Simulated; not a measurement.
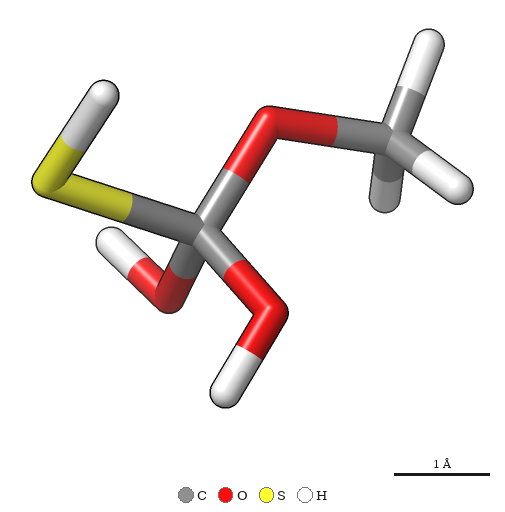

Starting structure of C2H6O3S. A stick model, seen at a tilt.

The start comes from PBE-D4/def2-SVP.

The calculation used RKS PBE0-D4/def2-TZVP.

Input
```yaml
crystal:
  periodic: [false, false, false]
  atoms:
    - {symbol: C, position_ang: [-0.602355, -1.398943, 0.743440]}
    - {symbol: O, position_ang: [-0.122327, -0.056642, 0.873343]}
    - {symbol: C, position_ang: [0.250664, 0.539837, -0.320635]}
    - {symbol: O, position_ang: [1.343094, -0.077005, -0.950280]}
    - {symbol: O, position_ang: [-0.813857, 0.501452, -1.197728]}
    - {symbol: S, position_ang: [0.802126, 2.288698, 0.118330]}
    - {symbol: H, position_ang: [-1.573885, -1.432462, 0.208909]}
    - {symbol: H, position_ang: [-0.728470, -1.780490, 1.773367]}
    - {symbol: H, position_ang: [0.130534, -2.031832, 0.199339]}
    - {symbol: H, position_ang: [2.109400, 0.039257, -0.353944]}
    - {symbol: H, position_ang: [-0.495897, 0.856974, -2.049605]}
    - {symbol: H, position_ang: [-0.222126, 2.495956, 0.989363]}
basis:
  gaussian: {orbitals: def2-TZVP}
hamiltonian: {xc: pbe0, dispersion: d4}
relax: {f_tol: 0.005, max_steps: 150}
```

Run as
```bash
dft run in.yaml --threads 4 --pin off --events-out ev --progress --plain --max-ram 10444MiB
```

> What does the optimiser find from here?

H12 moves most after the best rigid fit: 0.11 Å. Largest moves by element: H 0.11 Å, O 0.04 Å, S 0.03 Å, C 0.03 Å. Among the contacts that change: C3–S6 1.886 → 1.846 Å, S6–H12 1.360 → 1.341 Å, C1–H7 1.109 → 1.091 Å, O2–C3 1.386 → 1.371 Å. The energy falls by 0.057 eV in 7 accepted moves (8 points after the start). Largest force component: 0.69 eV/Å at the start, 0.0036 eV/Å at the end. The line search rejected the trial step at point 3 of the run, counted from 0.

The structure at the end:

```xyz
12

C    -0.6009   -1.3933    0.7300
O    -0.0916   -0.0717    0.8749
C     0.2685    0.5380   -0.2994
O     1.3600   -0.0629   -0.9246
O    -0.7864    0.4844   -1.1768
S     0.7804    2.2616    0.1196
H    -1.5900   -1.3835    0.2695
H    -0.6663   -1.7960    1.7392
H     0.0733   -2.0099    0.1311
H     2.1106   -0.0024   -0.3234
H    -0.4999    0.8736   -2.0090
H    -0.2808    2.5070    0.9027
```

The end point in the same view:

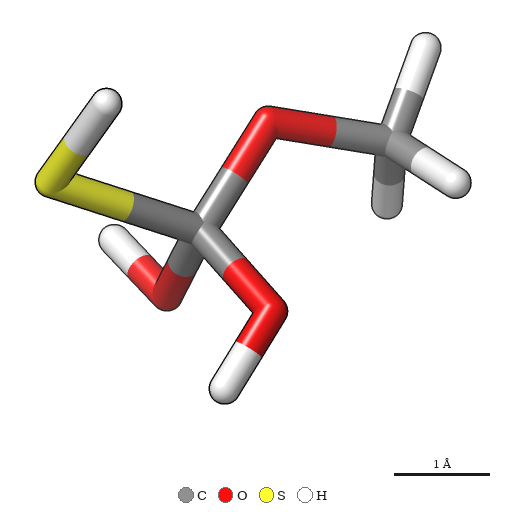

Run time: the PBE0-D4/def2-TZVP relaxation behind this (12 atoms in its input) took 46 s of wall time on 4 threads of Intel Xeon at 2.8 GHz. The host was shared, so the time is rough. The program was a development build.
